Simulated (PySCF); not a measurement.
## Two runs on C₃H₈B

System: C₃H₈B, charge −1, SMILES [BH3-]C(=C)C.
Method of run 1: GIAO PBE0/pcSseg-2 NMR shielding, non-relativistic, gas phase (PySCF 2.14.0).

The geometry comes from this level: PBE0-D3(BJ)/def2-SVP. Text and figures count atoms from 1; the logs count them from 0 in places.

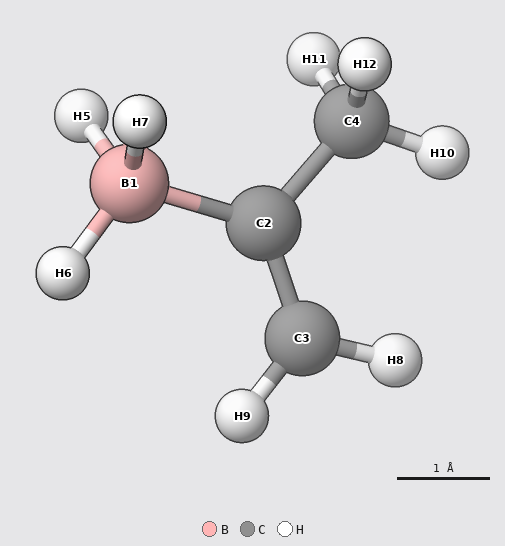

The input geometry (ball-and-stick view, seen at a tilt; atoms are numbered from 1 in the order of the input). Bond lengths as drawn: B–C 1.62 Å, B–H 1.25 Å, C–C 1.35 to 1.51 Å and C–H 1.10 to 1.11 Å.

Input, run 1:
```
{"job": {"kind": "nmr", "xc": "PBE0", "basis": "pcSseg-2", "pop": false}, "charge": -1, "multiplicity": 1}
B     -1.164211    -1.051698    -0.234801
C     -0.040576     0.092059    -0.019168
C     -0.269315     1.417258     0.050327
C      1.383417    -0.386469     0.114029
H     -1.124893    -1.852103     0.729080
H     -2.308448    -0.568478    -0.335718
H     -0.887952    -1.708088    -1.266329
H      0.537989     2.154385     0.199372
H     -1.285918     1.818222    -0.040578
H      2.117673     0.429326     0.259606
H      1.473461    -1.090608     0.960540
H      1.678624    -0.964904    -0.779657
```

The first line tells a small driver script what to run in PySCF; the rest is the geometry in Å.

Hardware: 1 CPU thread, shared host.

Output (run 1):
```
coarse grid: 9304 points
cycle   1  E = -143.7267438048  dE =  4.444e-02  |g| = 5.532e-01  |ddm| = 2.099e+00
cycle   2  E = -143.6686807245  dE =  5.806e-02  |g| = 7.190e-01  |ddm| = 2.198e+00
cycle   3  E = -143.8344736204  dE = -1.658e-01  |g| = 1.256e-01  |ddm| = 1.626e+00
cycle   4  E = -143.8380656042  dE = -3.592e-03  |g| = 3.709e-02  |ddm| = 1.004e-01
cycle   5  E = -143.8383650678  dE = -2.995e-04  |g| = 1.338e-02  |ddm| = 3.917e-02
cycle   6  E = -143.8384168048  dE = -5.174e-05  |g| = 1.629e-03  |ddm| = 1.297e-02
cycle   7  E = -143.8384174562  dE = -6.514e-07  |g| = 2.843e-04  |ddm| = 1.642e-03
final grid: 87808 points
cycle   8  E = -143.8438516139  dE = -7.464e-05  |g| = 6.424e-03  |ddm| = 5.753e-02
cycle   9  E = -143.8438456204  dE =  5.993e-06  |g| = 7.850e-03  |ddm| = 1.397e-02
cycle  10  E = -143.8438630406  dE = -1.742e-05  |g| = 1.024e-03  |ddm| = 7.510e-03
cycle  11  E = -143.8438632715  dE = -2.308e-07  |g| = 3.555e-04  |ddm| = 8.777e-04
cycle  12  E = -143.8438633017  dE = -3.026e-08  |g| = 8.607e-05  |ddm| = 3.103e-04
cycle  13  E = -143.8438633037  dE = -1.965e-09  |g| = 1.741e-05  |ddm| = 8.717e-05
cycle  14  E = -143.8438633038  dE = -8.097e-11  |g| = 2.915e-06  |ddm| = 1.710e-05
converged SCF energy = -143.8438633038

GIAO shielding tensors (ppm)
atom      isotropic    diamagn.    paramagn.     s11        s22        s33       span
  0 B      131.999     185.399     -53.400    118.776    125.566    151.655     32.879
  1 C      -10.602     251.145    -261.747   -168.796    -39.989    176.979    345.774
  2 C       76.120     253.725    -177.606    -19.771    121.383    126.747    146.518
  3 C      149.510     241.408     -91.898    122.978    141.245    184.308     61.330
  4 H       30.026      29.392       0.634     28.313     29.404     32.362      4.049
  5 H       29.997      30.016      -0.019     27.992     29.697     32.302      4.310
  6 H       30.028      29.368       0.660     28.312     29.407     32.364      4.052
  7 H       26.702      32.809      -6.107     23.694     26.037     30.375      6.681
  8 H       26.690      32.606      -5.916     24.874     25.321     29.876      5.002
  9 H       29.916      30.654      -0.738     27.327     28.862     33.558      6.231
 10 H       29.209      30.127      -0.917     26.183     28.573     32.872      6.688
 11 H       29.210      30.091      -0.881     26.181     28.577     32.871      6.690
```

The input of run 2 differs as follows (lines with − go, lines with + come):
```diff
-"basis": "pcSseg-2"
-"pop": false
+"basis": "pcSseg-1"
```

How does run 2 compare with run 1?

The total energy of run 2 is 45.3 kcal/mol higher, which measures the change of settings and not a stability. The HOMO goes from −1.62 to −1.49 eV. The LUMO goes from 4.53 to 5.60 eV. Of all shieldings, the largest change is that of C2, by +9.0 ppm. The SCF takes 13 iterations against 14. The basis functions go from 256 to 108.

Output (run 2):
```
coarse grid: 9304 points
cycle   1  E = -143.6443488416  dE =  5.396e-02  |g| = 5.278e-01  |ddm| = 2.790e+00
cycle   2  E = -143.6183547254  dE =  2.599e-02  |g| = 6.303e-01  |ddm| = 1.783e+00
cycle   3  E = -143.7440853687  dE = -1.257e-01  |g| = 1.142e-01  |ddm| = 1.026e+00
cycle   4  E = -143.7471593021  dE = -3.074e-03  |g| = 2.980e-02  |ddm| = 1.038e-01
cycle   5  E = -143.7473601046  dE = -2.008e-04  |g| = 1.038e-02  |ddm| = 3.613e-02
cycle   6  E = -143.7473920320  dE = -3.193e-05  |g| = 1.273e-03  |ddm| = 1.189e-02
cycle   7  E = -143.7473924421  dE = -4.101e-07  |g| = 1.965e-04  |ddm| = 1.411e-03
final grid: 87808 points
cycle   8  E = -143.7716978646  dE = -2.570e-05  |g| = 6.164e-03  |ddm| = 2.489e-02
cycle   9  E = -143.7716934139  dE =  4.451e-06  |g| = 7.351e-03  |ddm| = 1.484e-02
cycle  10  E = -143.7717086824  dE = -1.527e-05  |g| = 9.518e-04  |ddm| = 8.175e-03
cycle  11  E = -143.7717089028  dE = -2.203e-07  |g| = 1.977e-04  |ddm| = 8.564e-04
cycle  12  E = -143.7717089121  dE = -9.390e-09  |g| = 5.528e-05  |ddm| = 2.134e-04
cycle  13  E = -143.7717089130  dE = -8.783e-10  |g| = 9.570e-06  |ddm| = 6.683e-05
converged SCF energy = -143.7717089130

GIAO shielding tensors (ppm)
atom      isotropic    diamagn.    paramagn.     s11        s22        s33       span
  0 B      133.305     185.199     -51.895    120.598    126.688    152.628     32.029
  1 C       -1.559     252.727    -254.287   -154.595    -27.776    177.693    332.288
  2 C       77.706     254.546    -176.840    -18.310    122.273    129.155    147.466
  3 C      150.439     248.503     -98.063    124.779    142.141    184.399     59.620
  4 H       30.112      29.602       0.510     28.243     29.473     32.620      4.377
  5 H       30.064      30.016       0.049     27.868     29.828     32.497      4.629
  6 H       30.114      29.601       0.513     28.242     29.478     32.622      4.380
  7 H       26.858      32.121      -5.264     23.552     26.203     30.818      7.266
  8 H       26.800      31.958      -5.157     24.869     25.172     30.360      5.490
  9 H       30.215      31.175      -0.960     27.528     29.013     34.103      6.575
 10 H       29.318      30.269      -0.951     26.185     28.681     33.089      6.904
 11 H       29.319      30.236      -0.917     26.183     28.685     33.088      6.905
```

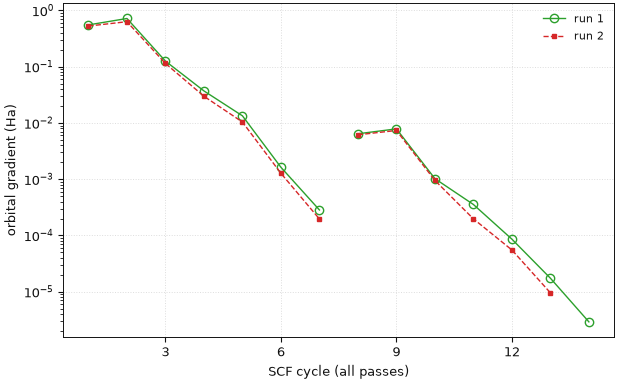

Convergence of the two runs: orbital gradient against the SCF cycle. A break in a curve parts two SCF passes (coarse and final grid). Run 1 takes 14 cycles in all, and run 2 takes 13.

The two runs side by side:

```csv
quantity,run 1,run 2
outcome,converged,converged
total energy (hartree),−143.843863,−143.771709
HOMO (eV),−1.62,−1.49
LUMO (eV),4.53,5.60
shielding of B1 (ppm),132.0,133.3
shielding of C2 (ppm),−10.6,−1.6
shielding of C3 (ppm),76.1,77.7
shielding of C4 (ppm),149.5,150.4
shielding of H8 (ppm),26.7,26.9
shielding of H9 (ppm),26.7,26.8
shielding of H10 (ppm),29.9,30.2
SCF iterations,14,13
basis functions,256,108
wall time (shared host),22 s,6.2 s
```
